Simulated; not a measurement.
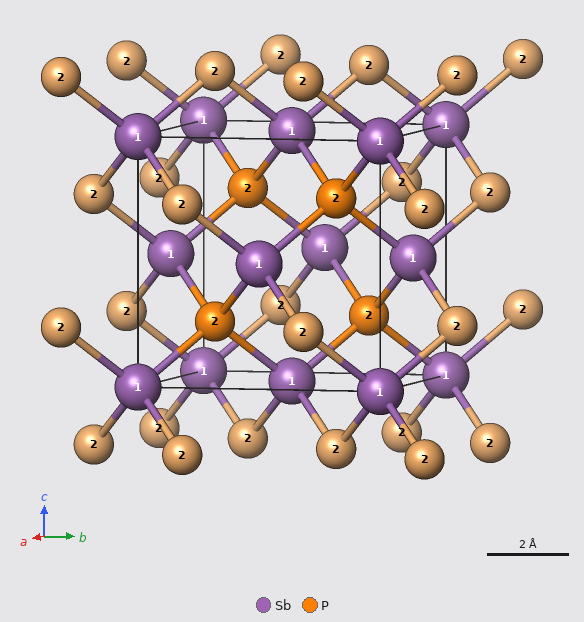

Fig. 1: The structure (ball-and-stick view of the cell 4 times as large as that of the calculation, set on its symmetry axes, seen at an oblique angle; neighbours outside the cell are drawn fainter; atoms are numbered from 1 in the order of the input). An atom can appear more than once, as a periodic image. Near neighbours in the periodic cell (some may lie outside the picture): Sb has 4 P at 2.69 Å; P has 4 Sb at 2.69 Å.

# Single-point calculation of SbP

SbP (F-43m, 2 atoms in the cell), computed with DFT, PBEsol, all-electron PAW with datasets made for the crystal, scalar-relativistic, no spin polarisation.

It belongs to a series of runs on one base structure; here: volume scaled by 1, crystal datasets. Figures and captions count atoms from 1; the log counts them from 0 in places.

**Output**
```
hamiltonian.pseudopotentials.datasets: crystal makes datasets for this crystal and solves the spheres of its atoms anew in each pass: cutoff 160.0 eV, the density's 800.0 eV; recipe ef6544f81572.33, for an error of 0.50 meV an atom under PBE, 1.0 meV for the cell; an energy difference from a run of another recipe may be off by several times the error for the cell, under r2SCAN by more, where some 0.1 meV an atom stays at smaller errors; P in spheres of 1.339 Å, 5 of its electrons in bands; Sb in spheres of 1.339 Å, 5 of its electrons in bands, 10 on its site; only band paths and densities of states list, in semicore columns, the levels of the semicore shells that are solved separately: 4d of Sb
Engine: dft, aarch64-unknown-linux-gnu
Pseudopotentials: kind: all_electron
Pseudopotential: Sb, paw, valence charge 15, recommended cutoff 160 eV (normal), crystal/all_electron/pbesol/scalar/gaussian/Sb, Koelling and Harmon's equation, gaussian nucleus
Pseudopotential: P, paw, valence charge 5, recommended cutoff 160 eV (normal), crystal/all_electron/pbesol/scalar/gaussian/P, Koelling and Harmon's equation, gaussian nucleus
Functional definition: PBEsol
  exchange = pbesol_x
  correlation = pbesol_c
Crystal: 2 atoms, lattice volume = 59.696 Å³
Basis set: ecut = 160 eV, 283 PW (Γ), exchange–correlation on 48×48×48 points (8 copies of the dense FFT grid, shifted against one another)
Bands: 9, of which v1, the nominal top of the filled ones, is band 5 counted from 1 (4 counted from 0)
Symmetry: 24 space group operations
Space group: F-43m (ITA 216), of the structure as read, at distance tolerance 3.9e-5 Å
k-points: 56 of 1331 (time reversal used)
Non-local potential: Sb, projectors of the file, l = 0: 1, l = 1: 1
Non-local potential: P, projectors of the file, l = 0: 1, l = 1: 1
PAW form: soft (Blöchl's): semilocal exchange-correlation on the pseudo side does not see the compensation charge
PAW one-centre angular grid: Sb, 110 points (default); XC on its mesh's 1855 points in the sphere
PAW one-centre angular grid: P, 110 points (default); XC on its mesh's 1983 points in the sphere
Initial density: superposition of atomic densities (neutral atoms: chi_scale 0, normalization atom)
Initial wavefunctions: pseudopotential atomic-orbital guess
Functional: x = pbesol(κ = 0.804, μ = 0.12345679012345678), c = pbesol(β = 0.046)
iter 1 solved again at ethr=6.67e-3 eV; its pass at ethr=1.00e-1 eV (dr2=6.67e-1 eV) is discarded
SCF iter   1: F=—  HF=-185584.350002 eV  |F-HF|=—  |Δ(HF+E_count)|=         —  Δρ=2.42e-2  dr2=6.67e-1  ethr=6.67e-3  ⟨swp⟩=4.1  Hψ=3416  notcnv=0
preconditioner: auto → Kerker (q_TF=auto, 2.026 Å⁻¹)  [metal: Δε(μ)=0.056 eV  Ē_g=8.898 eV  σ=0.080 eV  W_gap=0.17  n_scr=14 (ndim 8)  ℏωp=15.2 eV  f_vac=0.000  D(μ)=0.91/eV (n_scr^D=0)]
SCF iter   2: F=—  HF=-185584.223146 eV  |F-HF|=—  |Δ(HF+E_count)|=   1.27e-1  Δρ=1.22e-2  dr2=1.38e-1  ethr=6.67e-3  ⟨swp⟩=2.1  Hψ=1016  notcnv=0
iter 3 solved again at ethr=7.62e-5 eV; its pass at ethr=1.38e-3 eV (dr2=7.62e-3 eV) is discarded
SCF iter   3: F=—  HF=-185584.188046 eV  |F-HF|=—  |Δ(HF+E_count)|=   3.51e-2  Δρ=3.55e-3  dr2=7.84e-3  ethr=7.62e-5  ⟨swp⟩=2.1  Hψ=2147  notcnv=0  defer=1
SCF iter   4: F=—  HF=-185584.185803 eV  |F-HF|=—  |Δ(HF+E_count)|=   2.24e-3  Δρ=9.84e-4  dr2=1.54e-3  ethr=7.62e-5  ⟨swp⟩=2.0  Hψ=816  notcnv=0  defer=1
SCF iter   5: F=—  HF=-185584.186348 eV  |F-HF|=—  |Δ(HF+E_count)|=   5.45e-4  Δρ=3.15e-4  dr2=1.04e-4  ethr=1.54e-5  ⟨swp⟩=2.1  Hψ=1100  notcnv=0  defer=2
SCF iter   6: F=—  HF=-185584.186394 eV  |F-HF|=—  |Δ(HF+E_count)|=   4.56e-5  Δρ=1.55e-4  dr2=2.77e-5  ethr=1.04e-6  ⟨swp⟩=2.1  Hψ=824  notcnv=0  defer=1
SCF iter   7: F=—  HF=-185584.186404 eV  |F-HF|=—  |Δ(HF+E_count)|=   1.05e-5  Δρ=2.86e-5  dr2=9.82e-7  ethr=2.77e-7  ⟨swp⟩=2.5  Hψ=851  notcnv=0  defer=1
SCF iter   8: F=—  HF=-185584.186405 eV  |F-HF|=—  |Δ(HF+E_count)|=   2.39e-7  Δρ=8.15e-6  dr2=8.55e-8  ethr=9.82e-9  ⟨swp⟩=3.0  Hψ=1094  notcnv=0  defer=1
SCF iter   9: F=-185584.186405 eV  HF=-185584.186405 eV  |F-HF|=9.90e-10  |Δ(HF+E_count)|=   3.99e-8  Δρ=1.65e-6  dr2=2.82e-9  ethr=8.55e-10  ⟨swp⟩=2.2  Hψ=831  notcnv=0  defer=2
SCF 1 converged in 9 iterations: F = -185584.186394 eV  dr2 = 2.82e-9
  Residual-converged pass: ⟨swp⟩=3.6  Hψ=1072  notcnv=0  max |occ|·‖R‖ = 5.1e-6 eV (tolerance 5.3e-6 eV)  dr2=2.36e-9  dr2_onsite=1.15e-9  max |Δocc| = 1.0e-9
  greatest PAW one-centre occupation: 0.801 electrons in one spin orbital (limit 2), on the P atom at site 1 (counted from 0), in its partial waves of l = 0
SCF converged after 9 iterations
Free energy (F): -185584.186394 eV
Harris-Foulkes:  -185584.186394 eV  (|F-HF|=9.90e-10)
Internal energy: -185584.165327 eV  (E = F + TS)
E sigma→0 (E₀):  -185584.175861 eV
Entropy (-TS):   -0.021068 eV (-10.534 meV/atom)
Past the cutoff: the bands carry plane waves up to 1.75 times it, of which those up to 1.5 times it add -0.000200 eV an atom, each by itself; the spheres take 0.000197 eV an atom off the energy for waves past 1.75 times it
By the cutoff:   a pressure is off by up to 0.005 GPa (1.2 times the spheres' own share and the shells' term, over an atom's volume, and 0.004 GPa: a bound that held against runs at twice the plane waves)
Past the cutoffs: a stress includes 0.0011 GPa for waves and charges beyond them, in addition to the slope of what the spheres take
In the spheres:  the bands' charges fall short by 1.4e-6 e at most (sound up to 1e-3), those of shells solved beside the bands by 1.1e-6 e (sound up to 5e-4)
Fermi energy:    8.278269 eV
--- Per-component energies (eV) ---
  E_band       = 26.488465
  E_kinetic    = 117.044986
  E_local      = -1548.015342  (includes V_loc(G=0)·N_el)
  E_nonlocal   = 11.010505
  E_hartree    = 714.249539
  E_xc         = -137.269142
  E_vxc        = -156.392393  (∫ρ·V_xc dr)
  E_paw        = -187624.667060  (= ΣΔE_a)
  E_vpaw       = -4178.945775  (= ΣTr[D̂ρ^β])
  E_ewald      = -1469.805796
  E_smearing   = -0.021068  (= −TS)
  E_closure    = 4353.286984  (closes the sum)
  Σ components = -185584.186394   (vs F -185584.186394, Δ=0.00e0)
  The terms above E_closure are by the made datasets' own strengths, without shells solved beside the bands.
--- Forces (eV/Å), atoms counted from 1 ---
  atom   1  Sb    -0.00000000     0.00000000     0.00000000
  atom   2  P      0.00000000    -0.00000000     0.00000000
  max |Σ_I F_I| component: 5.18e-16 eV/Å
--- Stress (GPa, compression-positive) ---
        0.009475      -0.000000      -0.000000
       -0.000000       0.009475       0.000000
       -0.000000       0.000000       0.009475
  P = ⅓ Tr σ = 0.0095 GPa (0.095 kbar)
  It holds what live shells' own plane waves past their cutoff add
--- Band table (eV; the first three rows and the last of 56) ---
  k-point 0: bands = ["-4.6751", "3.7141", "6.0876", "6.0876", "6.0876", "8.8802", "8.8802", "8.8802", "13.0174"]
  k-point 1: bands = ["-4.6013", "3.2441", "5.9837", "5.9837", "6.2641", "9.0333", "9.0333", "9.0338", "13.3812"]
  k-point 2: bands = ["-4.3853", "2.2774", "5.7481", "5.7481", "6.3596", "9.3814", "9.3814", "9.6335", "14.1532"]
  k-point 55: bands = ["-2.2511", "-1.3483", "3.5470", "3.9575", "8.8687", "9.8472", "10.6589", "11.6622", "14.1704"]
  guard bands above this table: 0 of the run's 9 bands, where the rule asks 2: the bands that hold charge and the lowest empty level above them stay in the table. A level can be missing at the table's top as with no guard band: raise scf.n_extra_bands
```

This output came from the following input.

**Input file**
```yaml
crystal:
  lattice:
    - [0.0, 3.101980582, 3.101980582]
    - [3.101980582, 0.0, 3.101980582]
    - [3.101980582, 3.101980582, 0.0]
  atoms:
    - { symbol: Sb, position: [0.0, 0.0, 0.0] }
    - { symbol: P, position: [0.25, 0.25, 0.25] }
kpoints:
  mp_grid: { grid: [11, 11, 11] }
scf:
  occupations: { method: fermi_dirac, width: 0.08 }
hamiltonian:
  xc: pbesol
  pseudopotentials: { kind: all_electron, datasets: crystal }
output:
  forces: true
  stress: true
  eigenvalues: true
```

Launch command:
```bash
dft run input.yaml --threads 1 --pin off --max-ram 2048MiB --backend cpu --events-out ev --progress --plain --runs-dir out
```

**Results in brief**

| quantity | value |
| --- | --- |
| outcome | converged |
| space group (tolerance 0.01 Å) | F-43m (216) |
| electrons in bands (core shells apart) | 10 |
| free energy | −185584.1864 eV |
| Fermi energy | 8.278 eV |
| pressure | 0.01 GPa |
| largest force (length of the vector) | under 0.001 eV/Å |
| hardware | 1 thread of Arm Neoverse V1, 112 GiB of memory available, shared host |
| wall time | 7.7 s |
| peak memory | 0.46 GiB |
